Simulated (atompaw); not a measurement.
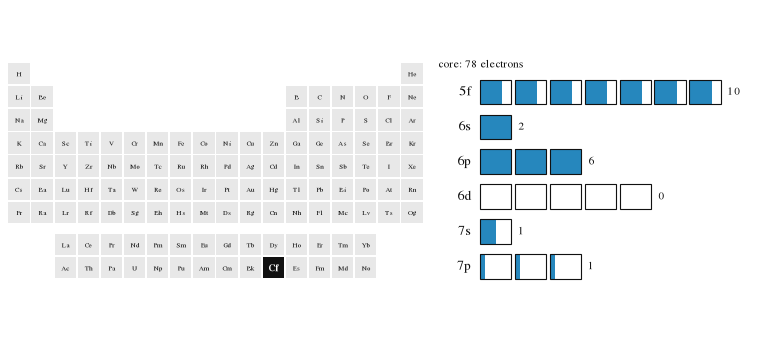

**Figure 1.** Left, the place of californium in the periodic table; right, the valence shells of the reference configuration: a box for each of the 2l + 1 orbitals, shaded by the share of the shell that is filled, with the electron count at the right.

Pseudopotential generation, with input and output: Cf

Californium (Cf, Z = 98), core [Xe] 4f14 5d10, reference valence 5f10 6s2 6p6 6d0 7s1 7p1, valence charge 20. Computed at this level: PAW (atompaw) potential, PBE, scalar-relativistic, made with atompaw 4.2.0.5.

## Key numbers

- outcome: generated, with a ghost state
- cutoffs needed: 180 Ry and 300 Ry (the cutoffs, on a coarse ladder, from which the occupation-weighted sum of valence levels, in a spherical-Bessel basis at the reference potential, stays within 10 and 1 mRy of its value at 400 Ry); ghost states and empty shells don't enter this sum
- ghost test: ghost state below the valence levels: s at -217.0 eV (spherical-Bessel basis up to 400 Ry, 20 bohr box)
- lowest eigenvalue of the overlap operator S in a Bessel basis (separate test): 0.21 (s channel)
- overlap eigenvalues printed by atompaw (projector basis): 0.224, 0.562, 1.41, 2.65, 24.8, 1.11e+03, 3.76e+03, 1.96e+04
- share of each valence orbital outside the PAW sphere: 6s 0 %, 7s 71 %, 6p 2 %, 7p 95 %, 6d 52 %, 5f 2 %
- range over which the phases arctan(r u′/u) at the test radius agree within 0.05 rad (a looser test near the poles than one of phase shifts): s: up to about 3.8 Ry; p: up to about 1.0 Ry; d: over the whole range computed; f: over the whole range computed
- valence energy, all-electron and PAW: −1274.3213 and −1274.3223 Ry
- hardware: 1 CPU thread, shared host
- wall time: 12 s

## Notes

The potential has a bound ghost state, so it can't be used as it stands.

## The input
```
Cf 98
GGA-PBE scalarrelativistic loggrid 2001 logderivrange -6 5 276
7 7 6 5 0 0
7 0 1
7 1 1
6 2 0
5 3 10
0 0 0
c
c
c
c
c
v
v
c
c
c
c
v
v
c
c
c
v
c
v
3
3.00 2.95 2.70 1.90
n
n
y
4
n
y
0.15
n
custom polynom vanderbiltortho gaussian
4 0 troulliermartins
2.35
1.85
2.05
3.00
3.00
3.00
1.00
1.00
```

The lines that ask for output files, and the closing END, are left off the end of the input.

Launched with:
```bash
atompaw < Cf.input > Cf.log
```

## Log
```
 Completed calculations for Cf (AE)

 Exchange-correlation type: GGA, Perdew-Burke-Ernzerhof

 Radial integration grid is logarithmic
 r0 =   7.1089769E-05 h =   6.9667973E-03   n =      2001 rmax =   8.0000000E+01

 Scalar relativistic calculation

 AEatom converged in  32 iterations
   nz     =  98.00
   delta  =       4.549854410785E-14

 All Electron Orbital energies:
  n  l      occupancy      energy
  1  0      2.0000000E+00 -9.9839144E+03
  2  0      2.0000000E+00 -1.9133821E+03
  3  0      2.0000000E+00 -4.9273907E+02
  4  0      2.0000000E+00 -1.3012391E+02
  5  0      2.0000000E+00 -2.9712819E+01
  6  0      2.0000000E+00 -4.2736579E+00
  7  0      1.0000000E+00 -3.7256728E-01
  2  1      6.0000000E+00 -1.5484504E+03
  3  1      6.0000000E+00 -3.9304300E+02
  4  1      6.0000000E+00 -9.7687763E+01
  5  1      6.0000000E+00 -1.9402357E+01
  6  1      6.0000000E+00 -1.9092228E+00
  7  1      1.0000000E+00 -1.2168103E-01
  3  2      1.0000000E+01 -3.1558485E+02
  4  2      1.0000000E+01 -6.8195303E+01
  5  2      1.0000000E+01 -9.4248335E+00
  6  2      0.0000000E+00 -1.4737438E-01
  4  3      1.4000000E+01 -3.7990401E+01
  5  3      1.0000000E+01 -4.3163456E-01

 Total energy
   Total                    :   -65891.27311467830441

 ---
 Completed calculations for Cf (SC)

 Exchange-correlation type: GGA, Perdew-Burke-Ernzerhof

 Radial integration grid is logarithmic
 r0 =   7.1089769E-05 h =   6.9667973E-03   n =      2001 rmax =   8.0000000E+01

 Scalar relativistic calculation

 SCatom converged in   4 iterations
   nz     =  98.00
   delta  =       2.050398099114E-14

 Valence Electron Orbital energies:
  n  l      occupancy      energy
   6  0      2.0000000E+00 -4.2736579E+00
   7  0      1.0000000E+00 -3.7256727E-01
   6  1      6.0000000E+00 -1.9092228E+00
   7  1      1.0000000E+00 -1.2168103E-01
   6  2      0.0000000E+00 -1.4737438E-01
   5  3      1.0000000E+01 -4.3163456E-01

 Total energy
   Total                    :   -65891.27311468456173
   Valence                  :    -1274.32128441213627

 PAW parameters:
       lmax =            3
         rc =    3.0060963207262907
        irc =         1530
   rc_shape =    2.9645000681958584
    rc_vloc =    2.7078034431759090
    rc_core =    1.9113063515172881
   Vloc: Norm-conserving Troullier-Martins with l= 4;e=   0.0000E+00
   Projector type: polynomial pseudization + Vanderbilt ortho.
   Gaussian compensation charge shape with gausstol =   1.0000E-04

 Number of basis functions     8
 No.   n  nodes  l      Energy         Cp coeff         Occ
  1    6    5    0   -0.4273658E+01 -0.6839562E+02  0.2000000E+01
  2    7    6    0   -0.3725673E+00 -0.2342178E+03  0.1000000E+01
  3    6    4    1   -0.1909223E+01  0.7868575E+00  0.6000000E+01
  4    7    5    1   -0.1216810E+00  0.5675401E+02  0.1000000E+01
  5    6    3    2   -0.1473744E+00  0.2385129E+01  0.0000000E+00
  6  999    4    2    0.4000000E+01  0.3945457E+00  0.0000000E+00
  7    5    1    3   -0.4316346E+00  0.1603525E+03  0.1000000E+02
  8  999    2    3    0.1500000E+00  0.2407781E+03  0.0000000E+00

 Eigenvalues of overlap operator (in the basis of projectors):
    1        2.23963645E-01
    2        5.62053307E-01
    3        1.41011979E+00
    4        2.65480549E+00
    5        2.47702430E+01
    6        1.10912016E+03
    7        3.76396524E+03
    8        1.96479206E+04

 Orbital leakage outside PAW augmentation regions
   orb  is_core?  %out_of_sphere
   1 0    T           0.00
   2 0    T           0.00
   3 0    T          -0.00
   4 0    T          -0.00
   5 0    T           0.00
   6 0    F           0.16
   7 0    F          70.82
   2 1    T           0.00
   3 1    T           0.00
   4 1    T           0.00
   5 1    T           0.00
   6 1    F           2.45
   7 1    F          94.86
   3 2    T          -0.00
   4 2    T           0.00
   5 2    T           0.00
   6 2    F          52.44
   4 3    T           0.00
   5 3    F           1.61

 Summary of PAW energies
   Total valence energy     :  -1274.32233270592883
   Smooth energy            :    144.22681251114099
   One center               :  -1418.54914521706974
   Smooth kinetic           :    160.86073619104201
   Vloc energy              :     -5.42813840230086
   Smooth exch-corr         :    -27.57311428621216
   One-center xc            :  -1032.89186428886273
```

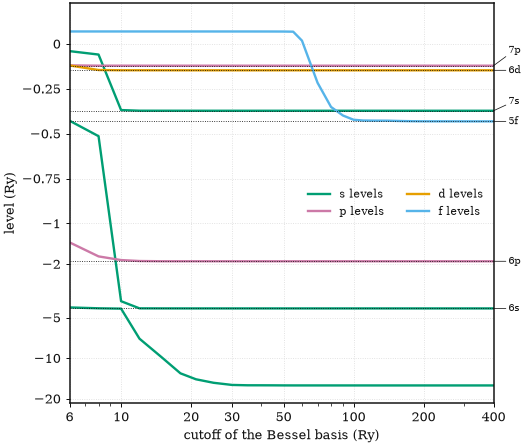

**Figure 2.** The pseudo-atom Hamiltonian at the reference potential is diagonalised in spherical Bessel functions (20 bohr box) up to the cutoff. Curves: the lowest levels of each channel that holds a bound state. Dotted lines: the all-electron valence levels.

- Ghost states: ghost state below the valence levels: s at -217.0 eV. A ghost is a state of the pseudo-atom that lies below a valence level of its channel, or is bound in a channel without one, and matches no all-electron valence level; bound levels above the valence ones can be real empty states. In Ry: s -15.95.
- Onset of the ghost: the lowest s curve lies clearly below the lowest valence level of its channel from about 12 Ry on and ends at -15.95 Ry.
- All-electron valence levels: 6s: -4.3 Ry; 7s: -0.37 Ry; 6p: -1.91 Ry; 7p: -0.12 Ry; 6d: -0.15 Ry; 5f: -0.43 Ry.

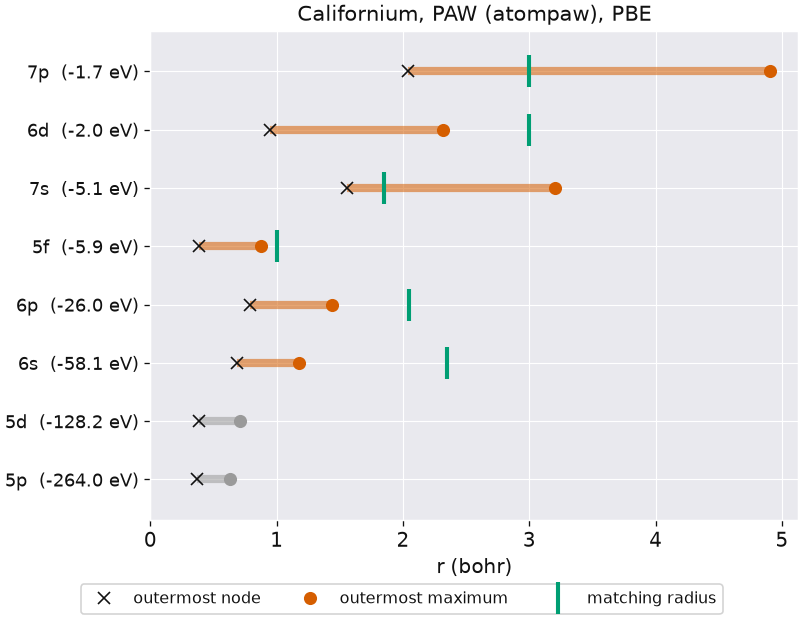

**Figure 3.** Outer shells of the all-electron reference atom: each bar runs from the outermost node (or the nucleus) to the outermost maximum of u(r); the tick is the radius chosen for the pseudo-wave. Shells without a tick have no pseudo-wave of their own. Levels, nodes and maxima are from ld1.x, scalar-relativistic.

- Radii against the shells: 6s: 2.35 bohr, outside the maximum; 6p: 2.05 bohr, outside the maximum; 5f: 1.00 bohr, outside the maximum; 7s: 1.85 bohr, between node and maximum; 6d: 3.00 bohr, outside the maximum; 7p: 3.00 bohr, between node and maximum.

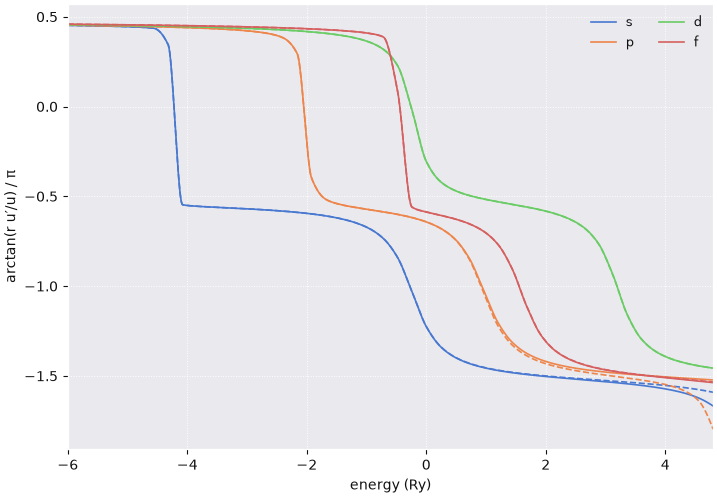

**Figure 4.** Unwrapped phase arctan(r u′/u) in units of π against energy, all-electron (solid) and pseudo (dashed); the pseudo phase is matched to the all-electron one at the reference energy. Here u = r R(r). A near-vertical step is a level narrower than the spacing of the points behind the curves.

- Range over which the phases agree within 0.05 rad: s: up to about 3.8 Ry; p: up to about 1.0 Ry; d: over the whole range drawn; f: over the whole range drawn.
- First channel to depart above its reference energy: the p channel: its phase error passes 0.05 rad 1.1 Ry above its reference energy, against 4.2 Ry for s. The potential isn't sound: its ghost test gives ghost state below the valence levels: s at -217.0 eV.

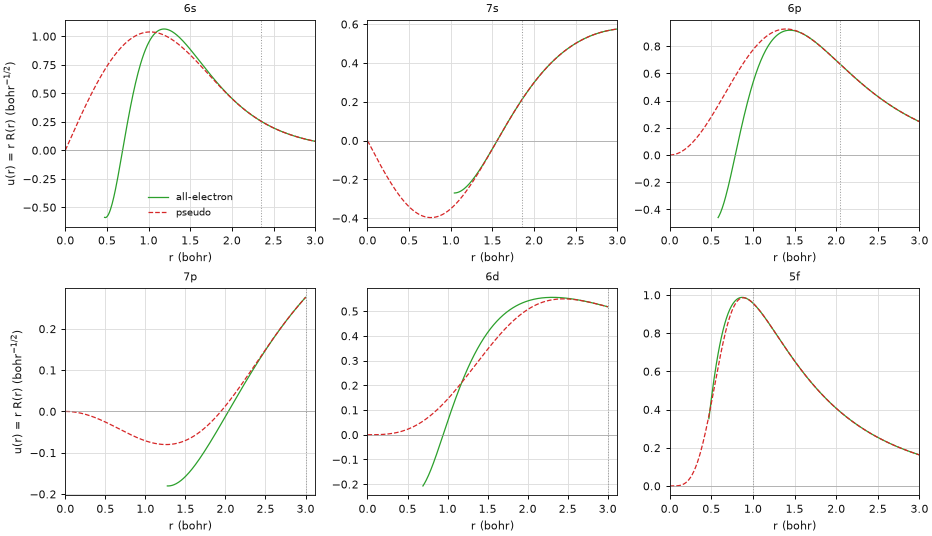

**Figure 5.** All-electron valence functions (solid) with their pseudo partners (dashed). Dotted lines mark the matching radii. The innermost oscillations of some all-electron curves aren't drawn. Pseudo-waves: 6s has no node; 7s has a node at about 1.6 bohr; 6p has no node; 7p has a node at about 1.9 bohr; 6d has no node; 5f has no node. A node in 7s and 7p is allowed, since a lower shell of the same l is also in the valence.
